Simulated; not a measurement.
# Cd2CuB2: from a guess to a relaxed structure, part 2 of 3

Where does this trial cell of Cd2CuB2 go when cell and atoms are let free?

DFT PBE, scalar-relativistic, plane waves, PAW. Earlier steps stand in the parts before.

## (3) Rough relaxation on the coarse mesh

input.yaml reads:

```yaml
crystal:
  lattice:
    - [3.56864078, 0.0, 0.0]
    - [-1.78432039, 3.09053357, 0.0]
    - [0.0, 0.0, 7.20159461]
  atoms:
    - { symbol: Cd, position: [0.0, 0.0, 0.64444357] }
    - { symbol: Cd, position: [0.0, 0.0, 0.35555643] }
    - { symbol: Cu, position: [0.0, 0.0, 0.0] }
    - { symbol: B, position: [0.33333333, 0.66666667, 0.0] }
    - { symbol: B, position: [0.66666667, 0.33333333, 0.0] }
basis:
  ecutwfc: 420
kpoints:
  mp_grid: { grid: [6, 6, 4] }
hamiltonian:
  xc: pbe
scf:
  occupations: { method: gaussian, width: 0.1 }
  lower_state_search: "off"
output:
  forces: true
  stress: true
  eigenvalues: true
relax:
  adjacent_minimum: "off"
  f_tol: 0.04
  max_steps: 70
  cell: { stress_tol: 0.4 }
```

Launch:

```bash
$ dft run input.yaml --threads 1 --pin off --max-ram 2560MiB --backend cpu --events-out ev --progress --plain --runs-dir out
```

The program printed:

```text
Warning: RAYON_NUM_THREADS=1 ignored (pool sized by the plan → 1); use --threads N
Engine: dft, aarch64-unknown-linux-gnu
Pseudopotentials: kind: paw
Pseudopotential: Cd, paw, valence charge 20, recommended cutoff 420 eV (normal), Cd.paw
Pseudopotential: Cu, paw, valence charge 19, recommended cutoff 420 eV (normal), Cu.paw
Pseudopotential: B, paw, valence charge 3, recommended cutoff 420 eV (normal), B.paw
Functional definition: PBE
  parameter kappa = 0.804
  parameter beta = 0.06672455060314922
  exchange = pbe_x(kappa = kappa, mu = beta*pi^2/3)
  correlation = pbe_c(beta = beta)
Crystal: 5 atoms, lattice volume = 79.426 Å³
Basis set: ecut = 420 eV, 1531 PW (Γ), exchange–correlation on 48×48×100 points (8 copies of the dense FFT grid, shifted against one another)
Bands: 39, of which v1, the nominal top of the filled ones, is band 33 counted from 1 (32 counted from 0)
Symmetry: 24 space group operations
Space group: P6/mmm (ITA 191), of the structure as read, at distance tolerance 4.3e-5 Å
k-points: 21 of 144
Non-local potential: Cd, projectors of the file, l = 0: 3, l = 1: 2, l = 2: 2, l = 3: 1
Non-local potential: Cu, projectors of the file, l = 0: 3, l = 1: 2, l = 2: 3, l = 3: 1
Non-local potential: B, projectors of the file, l = 0: 2, l = 1: 2, l = 2: 1
PAW form: soft (Blöchl's): semilocal exchange-correlation on the pseudo side does not see the compensation charge
PAW one-centre angular grid: Cd, 590 points (default); XC on 64 Gauss nodes
PAW one-centre angular grid: Cu, 590 points (default); XC on 64 Gauss nodes
PAW one-centre angular grid: B, 110 points (default); XC on 64 Gauss nodes
Initial density: superposition of atomic densities (neutral atoms: chi_scale 0, normalization atom), corrected by the library's trained network
Initial wavefunctions: pseudopotential atomic-orbital guess
Functional: x = pbe(κ = 0.804, μ = 0.2195149727645171), c = pbe(β = 0.06672455060314922)
SCF iter   1: F=—  HF=-23440.497296 eV  |F-HF|=—  |Δ(HF+E_count)|=         —  Δρ=5.38e-3  dr2=1.85e-2  ethr=1.77e-3  ⟨swp⟩=5.9  Hψ=3147  notcnv=0
preconditioner: auto → Kerker (q_TF=auto, 2.639 Å⁻¹)  [metal: Δε(μ)=0.039 eV  Ē_g=10.467 eV  σ=0.100 eV  W_gap=0.21  n_scr=24 (ndim 8)  ℏωp=26.7 eV  f_vac=0.000  D(μ)=1.89/eV (n_scr^D=10)]
SCF iter   2: F=—  HF=-23440.497543 eV  |F-HF|=—  |Δ(HF+E_count)|=   2.47e-4  Δρ=4.95e-3  dr2=1.38e-2  ethr=2.84e-5  ⟨swp⟩=2.0  Hψ=1605  notcnv=0  defer=4
SCF iter   3: F=—  HF=-23440.495664 eV  |F-HF|=—  |Δ(HF+E_count)|=   1.88e-3  Δρ=1.96e-3  dr2=3.25e-3  ethr=2.12e-5  ⟨swp⟩=2.0  Hψ=1018  notcnv=0  defer=5
SCF iter   4: F=—  HF=-23440.495505 eV  |F-HF|=—  |Δ(HF+E_count)|=   1.59e-4  Δρ=6.93e-4  dr2=5.07e-4  ethr=5.01e-6  ⟨swp⟩=2.0  Hψ=941  notcnv=0  defer=5
SCF iter   5: F=—  HF=-23440.495514 eV  |F-HF|=—  |Δ(HF+E_count)|=   9.82e-6  Δρ=2.94e-4  dr2=9.80e-5  ethr=7.80e-7  ⟨swp⟩=1.6  Hψ=810  notcnv=0  defer=5
SCF iter   6: F=—  HF=-23440.495494 eV  |F-HF|=—  |Δ(HF+E_count)|=   2.09e-5  Δρ=7.03e-5  dr2=3.94e-6  ethr=1.51e-7  ⟨swp⟩=1.8  Hψ=895  notcnv=0  defer=5
SCF iter   7: F=—  HF=-23440.495495 eV  |F-HF|=—  |Δ(HF+E_count)|=   1.53e-6  Δρ=4.87e-5  dr2=1.22e-6  ethr=6.06e-9  ⟨swp⟩=2.1  Hψ=1095  notcnv=0  defer=5
SCF iter   8: F=—  HF=-23440.495495 eV  |F-HF|=—  |Δ(HF+E_count)|=   1.58e-7  Δρ=1.30e-5  dr2=1.15e-7  ethr=1.88e-9  ⟨swp⟩=2.0  Hψ=1120  notcnv=0  defer=5
SCF iter   9: F=-23440.495495 eV  HF=-23440.495495 eV  |F-HF|=9.64e-9  |Δ(HF+E_count)|=   1.63e-8  Δρ=4.26e-6  dr2=1.60e-8  ethr=1.54e-10  ⟨swp⟩=7.7  Hψ=2888  notcnv=0
SCF 1 converged in 9 iterations: F = -23440.495495 eV  dr2 = 1.60e-8
relax step   1: F+E_penalty+E_count = -23440.49549490 eV  Δ(F+E_penalty+E_count) = +0.000e0 eV  max|allowed force component| = 1.138e1 eV/Å  Δτ_max = 0.0000 Å  P = +12.202 GPa  Ω = 79.426 Å³  (9 SCF iters, dr2 threshold 1.00e-7 eV, accepted)
Crystal: 5 atoms, lattice volume = 81.518 Å³
Basis set: ecut = 420 eV, 1555 PW (Γ), exchange–correlation on 48×48×100 points (8 copies of the dense FFT grid, shifted against one another)
Initial density: handed on by an earlier stage of this run
Initial wavefunctions: those handed on with the density
iter 1 solved again at ethr=1.62e-4 eV; its pass at ethr=3.10e-3 eV (dr2=1.05e-1 eV) is discarded
SCF iter   1: F=—  HF=-23442.861399 eV  |F-HF|=—  |Δ(HF+E_count)|=         —  Δρ=1.18e-2  dr2=1.02e-1  ethr=1.62e-4  ⟨swp⟩=1.9  Hψ=4050  notcnv=0
preconditioner: auto → Kerker (q_TF=auto, 2.627 Å⁻¹)  [metal: Δε(μ)=0.048 eV  Ē_g=10.331 eV  σ=0.100 eV  W_gap=0.25  n_scr=24 (ndim 8)  ℏωp=26.3 eV  f_vac=0.000  D(μ)=2.36/eV (n_scr^D=22)]
SCF iter   2: F=—  HF=-23442.845385 eV  |F-HF|=—  |Δ(HF+E_count)|=   1.60e-2  Δρ=7.16e-3  dr2=3.02e-2  ethr=1.57e-4  ⟨swp⟩=2.2  Hψ=1378  notcnv=0
SCF iter   3: F=—  HF=-23442.839069 eV  |F-HF|=—  |Δ(HF+E_count)|=   6.32e-3  Δρ=3.10e-3  dr2=8.82e-3  ethr=4.64e-5  ⟨swp⟩=2.2  Hψ=1421  notcnv=0
SCF iter   4: F=—  HF=-23442.837641 eV  |F-HF|=—  |Δ(HF+E_count)|=   1.43e-3  Δρ=1.02e-3  dr2=1.12e-3  ethr=1.36e-5  ⟨swp⟩=2.2  Hψ=1266  notcnv=0
SCF iter   5: F=—  HF=-23442.837647 eV  |F-HF|=—  |Δ(HF+E_count)|=   5.71e-6  Δρ=3.63e-4  dr2=2.29e-4  ethr=1.73e-6  ⟨swp⟩=2.4  Hψ=1203  notcnv=0
SCF iter   6: F=—  HF=-23442.837627 eV  |F-HF|=—  |Δ(HF+E_count)|=   1.96e-5  Δρ=1.96e-4  dr2=7.16e-5  ethr=3.52e-7  ⟨swp⟩=2.0  Hψ=987  notcnv=0
SCF iter   7: F=—  HF=-23442.837623 eV  |F-HF|=—  |Δ(HF+E_count)|=   3.63e-6  Δρ=6.65e-5  dr2=7.18e-6  ethr=1.10e-7  ⟨swp⟩=2.0  Hψ=1068  notcnv=0
SCF iter   8: F=—  HF=-23442.837623 eV  |F-HF|=—  |Δ(HF+E_count)|=   2.44e-7  Δρ=2.61e-5  dr2=1.27e-6  ethr=1.10e-8  ⟨swp⟩=2.2  Hψ=1137  notcnv=0
SCF iter   9: F=-23442.837623 eV  HF=-23442.837623 eV  |F-HF|=2.57e-8  |Δ(HF+E_count)|=   1.41e-7  Δρ=5.97e-6  dr2=5.53e-8  ethr=7.69e-10  ⟨swp⟩=7.6  Hψ=2947  notcnv=0
SCF 2 converged in 9 iterations: F = -23442.837623 eV  dr2 = 5.53e-8
relax step   2: F+E_penalty+E_count = -23442.83762283 eV  Δ(F+E_penalty+E_count) = -2.342e0 eV  max|allowed force component| = 1.828e-2 eV/Å  Δτ_max = 0.1876 Å  P = +0.761 GPa  Ω = 81.518 Å³  energy of the carried Pulay correction = -1.536e-3 eV  (9 SCF iters, dr2 threshold 5.00e-7 eV, accepted)
Crystal: 5 atoms, lattice volume = 81.589 Å³
Basis set: ecut = 420 eV, 1603 PW (Γ), exchange–correlation on 48×48×100 points (8 copies of the dense FFT grid, shifted against one another)
iter 1 solved again at ethr=3.26e-5 eV; its pass at ethr=3.10e-3 eV (dr2=2.12e-2 eV) is discarded
SCF iter   1: F=—  HF=-23443.114752 eV  |F-HF|=—  |Δ(HF+E_count)|=         —  Δρ=5.55e-3  dr2=2.15e-2  ethr=3.26e-5  ⟨swp⟩=1.7  Hψ=4373  notcnv=0
preconditioner: auto → Kerker (q_TF=auto, 2.627 Å⁻¹)  [metal: Δε(μ)=0.112 eV  Ē_g=10.271 eV  σ=0.100 eV  W_gap=0.46  n_scr=24 (ndim 8)  ℏωp=26.3 eV  f_vac=0.000  D(μ)=2.34/eV (n_scr^D=22)]
SCF iter   2: F=—  HF=-23443.112590 eV  |F-HF|=—  |Δ(HF+E_count)|=   2.16e-3  Δρ=4.28e-3  dr2=9.70e-3  ethr=3.26e-5  ⟨swp⟩=2.0  Hψ=1244  notcnv=0
SCF iter   3: F=—  HF=-23443.110735 eV  |F-HF|=—  |Δ(HF+E_count)|=   1.86e-3  Δρ=2.45e-3  dr2=4.71e-3  ethr=1.49e-5  ⟨swp⟩=2.0  Hψ=1483  notcnv=0
SCF iter   4: F=—  HF=-23443.109832 eV  |F-HF|=—  |Δ(HF+E_count)|=   9.03e-4  Δρ=9.26e-4  dr2=9.23e-4  ethr=7.25e-6  ⟨swp⟩=1.4  Hψ=968  notcnv=0
SCF iter   5: F=—  HF=-23443.109607 eV  |F-HF|=—  |Δ(HF+E_count)|=   2.25e-4  Δρ=2.91e-4  dr2=1.12e-4  ethr=1.42e-6  ⟨swp⟩=2.0  Hψ=1200  notcnv=0
SCF iter   6: F=—  HF=-23443.109500 eV  |F-HF|=—  |Δ(HF+E_count)|=   1.07e-4  Δρ=2.04e-4  dr2=4.24e-5  ethr=1.72e-7  ⟨swp⟩=2.2  Hψ=1103  notcnv=0
SCF iter   7: F=—  HF=-23443.109496 eV  |F-HF|=—  |Δ(HF+E_count)|=   3.80e-6  Δρ=7.17e-5  dr2=6.85e-6  ethr=6.52e-8  ⟨swp⟩=1.5  Hψ=807  notcnv=0
SCF iter   8: F=-23443.109495 eV  HF=-23443.109495 eV  |F-HF|=2.46e-7  |Δ(HF+E_count)|=   1.01e-6  Δρ=1.86e-5  dr2=4.75e-7  ethr=7.69e-10  ⟨swp⟩=5.9  Hψ=3465  notcnv=0
SCF 3 converged in 8 iterations: F = -23443.109495 eV  dr2 = 4.75e-7
relax step   3: F+E_penalty+E_count = -23443.10949477 eV  Δ(F+E_penalty+E_count) = -2.719e-1 eV  max|allowed force component| = 1.176e-1 eV/Å  Δτ_max = 0.0113 Å  P = +1.246 GPa  Ω = 81.589 Å³  energy of the carried Pulay correction = -1.588e-3 eV  (8 SCF iters, dr2 threshold 5.00e-7 eV, accepted)
[... from here on, the SCF cycles and remarks between the steps are left out ...]
relax step   4: F+E_penalty+E_count = -23443.28265555 eV  Δ(F+E_penalty+E_count) = -1.732e-1 eV  max|allowed force component| = 9.637e-3 eV/Å  Δτ_max = 0.0011 Å  P = +0.291 GPa  Ω = 83.874 Å³  energy of the carried Pulay correction = -3.219e-3 eV  (9 SCF iters, dr2 threshold 5.00e-7 eV, accepted)
relax step   5: F+E_penalty+E_count = -23443.40107936 eV  Δ(F+E_penalty+E_count) = -1.184e-1 eV  max|allowed force component| = 8.197e-2 eV/Å  Δτ_max = 0.0016 Å  P = +1.756 GPa  Ω = 84.407 Å³  energy of the carried Pulay correction = -3.594e-3 eV  (9 SCF iters, dr2 threshold 5.00e-7 eV, accepted)
relax step   6: F+E_penalty+E_count = -23443.40955723 eV  Δ(F+E_penalty+E_count) = -8.478e-3 eV  max|allowed force component| = 9.074e-3 eV/Å  Δτ_max = 0.0117 Å  P = -1.329 GPa  Ω = 88.058 Å³  energy of the carried Pulay correction = -6.093e-3 eV  (7 SCF iters, dr2 threshold 5.00e-7 eV, accepted)
relax step   7: F+E_penalty+E_count = -23443.41902660 eV  Δ(F+E_penalty+E_count) = -9.469e-3 eV  max|allowed force component| = 4.194e-2 eV/Å  Δτ_max = 0.0039 Å  P = +0.147 GPa  Ω = 86.402 Å³  energy of the carried Pulay correction = -4.973e-3 eV  (8 SCF iters, dr2 threshold 5.00e-7 eV, accepted)
relax step   8: F+E_penalty+E_count = -23443.41926584 eV  Δ(F+E_penalty+E_count) = -2.392e-4 eV  max|allowed force component| = 1.157e-2 eV/Å  Δτ_max = 0.0035 Å  P = +0.002 GPa  Ω = 86.569 Å³  energy of the carried Pulay correction = -5.087e-3 eV  (7 SCF iters, dr2 threshold 1.10e-7 eV, accepted)
relax step   9: F+E_penalty+E_count = -23443.49410620 eV  Δ(F+E_penalty+E_count) = -7.484e-2 eV  max|allowed force component| = 4.718e-3 eV/Å  Δτ_max = 0.0000 Å  P = +1.346 GPa  Ω = 86.569 Å³  stress off target by 3.68e0 GPa  SCF on the basis re-selected at this cell (its energy is not comparable with the rows above)  (9 SCF iters)
relax step  10: F+E_penalty+E_count = -23443.53005007 eV  Δ(F+E_penalty+E_count) = -3.594e-2 eV  max|allowed force component| = 1.234e-2 eV/Å  Δτ_max = 0.0017 Å  P = +0.752 GPa  Ω = 88.496 Å³  energy of the carried Pulay correction = -1.174e-3 eV  (7 SCF iters, dr2 threshold 5.00e-7 eV, accepted)
relax step  11: F+E_penalty+E_count = -23443.54307532 eV  Δ(F+E_penalty+E_count) = -1.303e-2 eV  max|allowed force component| = 2.360e-2 eV/Å  Δτ_max = 0.0054 Å  P = +0.169 GPa  Ω = 90.566 Å³  energy of the carried Pulay correction = -2.691e-3 eV  (7 SCF iters, dr2 threshold 5.00e-7 eV, accepted)
relax step  12: F+E_penalty+E_count = -23443.54152919 eV  Δ(F+E_penalty+E_count) = +1.546e-3 eV  max|allowed force component| = 5.621e-2 eV/Å  Δτ_max = 0.0208 Å  P = -0.161 GPa  Ω = 92.015 Å³  energy of the carried Pulay correction = -3.914e-3 eV  (7 SCF iters, dr2 threshold 5.00e-7 eV, rejected (line search))
relax step  13: F+E_penalty+E_count = -23443.54401355 eV  Δ(F+E_penalty+E_count) = -9.382e-4 eV  max|allowed force component| = 5.286e-3 eV/Å  Δτ_max = 0.0068 Å  P = +0.018 GPa  Ω = 91.258 Å³  energy of the carried Pulay correction = -3.256e-3 eV  (9 SCF iters, accepted)
Basis set: ecut = 420 eV, 1783 PW (Γ), exchange–correlation on 48×48×128 points (8 copies of the dense FFT grid, shifted against one another)
iter 1 solved again at ethr=6.04e-8 eV; its pass at ethr=3.10e-3 eV (dr2=3.93e-5 eV) is discarded
SCF iter   1: F=—  HF=-23443.544316 eV  |F-HF|=—  |Δ(HF+E_count)|=         —  Δρ=6.02e-4  dr2=1.06e-5  ethr=6.04e-8  ⟨swp⟩=3.3  Hψ=5224  notcnv=0
preconditioner: auto → LDOS  [insulator: Δε(μ)=0.288 eV  Ē_g=10.162 eV  σ=0.100 eV  W_gap=0.59  n_scr=36 (ndim 8)  ℏωp=24.9 eV  f_vac=0.011  D(μ)=1.31/eV (n_scr^D=4)  ε∞_Penn≈7.0  β→1.0]
SCF iter   2: F=—  HF=-23443.547307 eV  |F-HF|=—  |Δ(HF+E_count)|=   2.99e-3  Δρ=1.94e-4  dr2=2.40e-5  ethr=1.63e-8  ⟨swp⟩=2.0  Hψ=1497  notcnv=0
SCF iter   3: F=—  HF=-23443.547325 eV  |F-HF|=—  |Δ(HF+E_count)|=   1.76e-5  Δρ=1.31e-4  dr2=8.64e-6  ethr=1.63e-8  ⟨swp⟩=2.4  Hψ=1506  notcnv=0
SCF iter   4: F=—  HF=-23443.547301 eV  |F-HF|=—  |Δ(HF+E_count)|=   2.35e-5  Δρ=2.09e-5  dr2=2.42e-7  ethr=1.33e-8  ⟨swp⟩=2.0  Hψ=974  notcnv=0
SCF iter   5: F=—  HF=-23443.547318 eV  |F-HF|=—  |Δ(HF+E_count)|=   1.69e-5  Δρ=1.17e-5  dr2=8.41e-8  ethr=3.72e-10  ⟨swp⟩=2.0  Hψ=1364  notcnv=0
SCF iter   6: F=-23443.547318 eV  HF=-23443.547318 eV  |F-HF|=1.61e-9  |Δ(HF+E_count)|=   2.62e-9  Δρ=1.84e-6  dr2=2.78e-9  ethr=4.92e-12  ⟨swp⟩=3.1  Hψ=3418  notcnv=0
SCF 14 converged in 6 iterations: F = -23443.547318 eV  dr2 = 2.78e-9
relax step  14: F+E_penalty+E_count = -23443.54731783 eV  Δ(F+E_penalty+E_count) = -3.304e-3 eV  max|allowed force component| = 5.477e-3 eV/Å  Δτ_max = 0.0000 Å  P = -0.001 GPa  Ω = 91.258 Å³  stress off target by 1.07e-1 GPa  SCF on the basis re-selected at this cell (its energy is not comparable with the rows above)  (6 SCF iters)
basis re-selected at this cell: Δ(F+E_penalty+E_count) = -3.304e-3 eV, ΔP = -0.019 GPa vs the last step (what re-selecting the basis moved, of the pressure what is left beyond the Pulay correction that the steps carried, after the strain that the cell walked since its last selection, with what the two solves' SCF thresholds leave and, on support functions, any second-order correction that the steps lacked; it is no measure of the basis error at this ecutwfc). The dense FFT grid was sized anew with the basis: this SCF ran on 24×24×64 points, the steps before it on 24×24×60, so part of this shift can come from that change (see relax.cell in the input reference). This SCF's stress stands 1.07e-1 GPa from its target on what of the cell is left free (relax.cell.stress_tol is 4.00e-1 GPa) and its largest allowed force component is 5.48e-3 eV/Å (relax.f_tol is 4.00e-2 eV/Å): within both
SCF converged after 6 iterations
Free energy (F): -23443.547318 eV
Harris-Foulkes:  -23443.547318 eV  (|F-HF|=1.61e-9)
Internal energy: -23443.540750 eV  (E = F + TS)
E sigma→0 (E₀):  -23443.544034 eV
Entropy (-TS):   -0.006568 eV (-1.314 meV/atom)
Fermi energy:    9.689972 eV
--- Per-component energies (eV) ---
  E_band       = -1466.374151
  E_kinetic    = 1401.077238
  E_local      = -12681.675683  (includes V_loc(G=0)·N_el)
  E_nonlocal   = 466.703040
  E_hartree    = 5749.504788
  E_xc         = -506.171425
  E_vxc        = -633.542729  (∫ρ·V_xc dr)
  E_paw        = -9975.345594  (= ΣΔE_a)
  E_vpaw       = -1517.941878  (= ΣTr[D̂ρ^β])
  E_aug_tail   = 0.000312  (compensation charges beyond the density's cutoff)
  E_ewald      = -7897.633426
  E_smearing   = -0.006568  (= −TS)
  E_closure    = -0.000000  (closes the sum)
  Σ components = -23443.547318   (vs F -23443.547318, Δ=0.00e0)
--- Forces (eV/Å), atoms counted from 1 ---
  atom   1  Cd     0.00000000     0.00000000    -0.00547712
  atom   2  Cd     0.00000000    -0.00000000     0.00547712
  atom   3  Cu     0.00000000    -0.00000000     0.00000000
  atom   4  B     -0.00000000    -0.00000000    -0.00000000
  atom   5  B      0.00000000     0.00000000     0.00000000
  max |Σ_I F_I| component: 2.31e-17 eV/Å
--- Stress (GPa, compression-positive) ---
       -0.055085       0.000000      -0.000000
       -0.000000      -0.055085       0.000000
       -0.000000       0.000000       0.107131
  P = ⅓ Tr σ = -0.0010 GPa (-0.010 kbar)
--- Band table (eV; the first three rows and the last of 21) ---
  k-point 0: bands = ["-104.6376", "-92.7290", "-92.7284", "-62.0916", "-62.0916", "-61.7845", "-53.7885", "-53.7800", "-53.7800", "-53.7791", "-53.7791", "-53.7767", "-2.8211", "0.9492", "1.2584", "1.2893", "1.2893", "1.3214", "1.3214", "1.4837", "1.4837", "1.6504", "1.6504", "2.8403", "2.8403", "3.6823", "3.9483", "5.5252", "5.5252", "5.6402", "7.9063", "10.4932", "11.7719", "11.7719", "12.5185", "12.5185", "13.9878", "16.0732", "16.2794"]
  k-point 1: bands = ["-104.6377", "-92.7290", "-92.7284", "-62.0916", "-62.0916", "-61.7845", "-53.7885", "-53.7800", "-53.7800", "-53.7791", "-53.7791", "-53.7767", "-2.8201", "0.9451", "1.2584", "1.2897", "1.2897", "1.3211", "1.3211", "1.4831", "1.4831", "1.6510", "1.6510", "2.8403", "2.8403", "3.3837", "4.4145", "5.5251", "5.5251", "5.6649", "7.3644", "11.1835", "11.7720", "11.7720", "12.5196", "12.5196", "13.9878", "15.3554", "16.2783"]
  k-point 2: bands = ["-104.6376", "-92.7290", "-92.7284", "-62.0916", "-62.0916", "-61.7845", "-53.7885", "-53.7800", "-53.7800", "-53.7791", "-53.7791", "-53.7767", "-2.8190", "0.9410", "1.2584", "1.2901", "1.2901", "1.3207", "1.3207", "1.4826", "1.4826", "1.6517", "1.6517", "2.8403", "2.8403", "3.2449", "4.7613", "5.5249", "5.5249", "5.7270", "6.8422", "11.7721", "11.7721", "11.9322", "12.5208", "12.5208", "13.9880", "14.5595", "16.2776"]
  k-point 20: bands = ["-104.6375", "-92.7285", "-92.7279", "-62.0935", "-62.0935", "-61.7842", "-53.7876", "-53.7861", "-53.7861", "-53.7852", "-53.7852", "-53.7758", "1.0828", "1.0828", "1.2035", "1.2255", "1.2255", "1.4156", "1.4156", "1.4761", "1.4761", "1.6164", "1.6164", "1.6390", "2.4704", "4.8924", "4.8924", "5.2518", "5.2518", "5.8651", "8.9769", "10.2299", "10.2299", "11.4664", "12.1061", "12.1196", "12.1196", "12.4908", "12.4908"]
--- Relaxed structure (12 steps of the walk, 11 accepted, 2 SCFs on fresh bases) ---
  F+E_penalty+E_count = -23443.54731783 eV   max|allowed force component| = 5.477e-3 eV/Å   (the final SCF, on the basis selected at the relaxed cell)
  cell:  # Å, volume = 91.2580 Å³
    - [3.3911128825885375, 5.536195843084563e-33, 2.1318684353634894e-34]
    - [-1.6955564412942687, 2.9367899034223495, -2.5067213110844296e-33]
    - [5.377696014368768e-34, -5.592803854943519e-33, 9.163387383908809]
  atoms:
    - { symbol: Cd, position: [5.8354113333393475e-34, 2.1499388875722e-34, 0.6675863802918753] }
    - { symbol: Cd, position: [-3.6903436008459912e-34, -4.938627734495562e-34, 0.33241361970812444] }
    - { symbol: Cu, position: [2.391337223106133e-34, 1.7604572050410043e-34, -3.613207011613795e-20] }
    - { symbol: B, position: [0.3333333333333333, 0.6666666666666666, -3.613207011613795e-20] }
    - { symbol: B, position: [0.6666666666666665, 0.3333333333333333, -3.613207011613794e-20] }
```

Wall time 48 s (1 thread of Arm Neoverse V2, shared host); peak memory 0.41 GiB.

Relaxation path:

```
step  energy from step 1 (eV/cell)  largest force component (eV/Å)  pressure (GPa)  volume (Å³)
   1                        0.0000                         11.3753           12.20        79.43
   2                       -2.3421                          0.0183            0.76        81.52
   3                       -2.6140                          0.1176            1.25        81.59
   4                       -2.7872                          0.0096            0.29        83.87
   5                       -2.9056                          0.0820            1.76        84.41
   6                       -2.9141                          0.0091           -1.33        88.06
   7                       -2.9235                          0.0419            0.15        86.40
   8                       -2.9238                          0.0116            0.00        86.57
   9                       -2.9986                          0.0047            1.35        86.57
  10                       -3.0346                          0.0123            0.75        88.50
  11                       -3.0476                          0.0236            0.17        90.57
  12                       -3.0460                          0.0562           -0.16        92.02
  13                       -3.0485                          0.0053            0.02        91.26
  14                       -3.0518                          0.0055            0.00        91.26
```

Step 1 is the start. Steps 9, 14 each repeat the geometry before them on a plane-wave basis chosen anew, so the energy can jump there without any move. Step 12 was tried and not accepted.

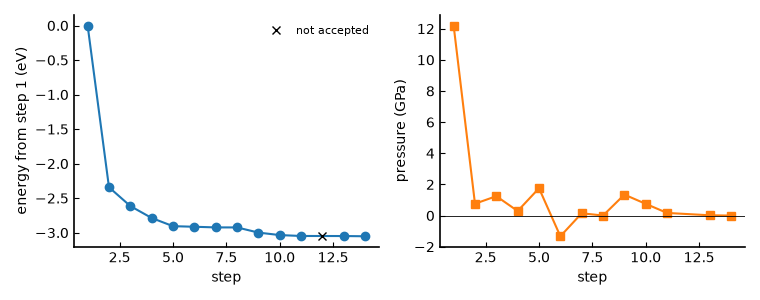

Energy and pressure along the relaxation.

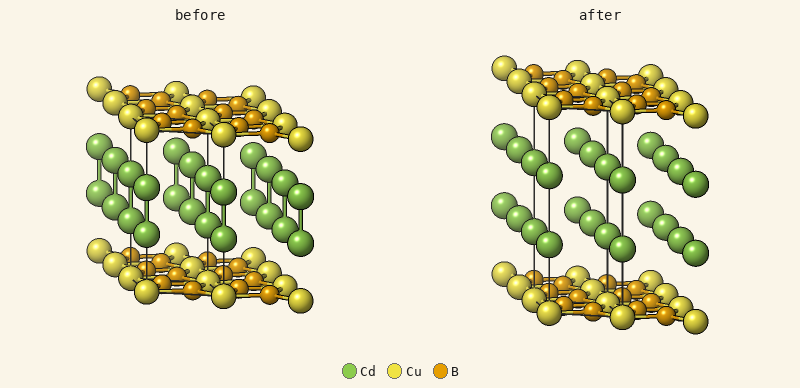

Before and after, at one scale.

|  | before | after | change |
| --- | --- | --- | --- |
| a (Å) | 3.569 | 3.391 | -5.0 % |
| b (Å) | 3.569 | 3.391 | -5.0 % |
| c (Å) | 7.202 | 9.163 | +27.2 % |
| volume (Å³/atom) | 15.89 | 18.25 | +14.9 % |
| shortest distance (Å) | 2.060 | 1.958 | -5.0 % |
| space group (0.01 Å) | P6/mmm | P6/mmm | same |

The run keeps the 24 symmetry operations of the start, so it could not have lowered the symmetry.

[end of part 2 of 3]
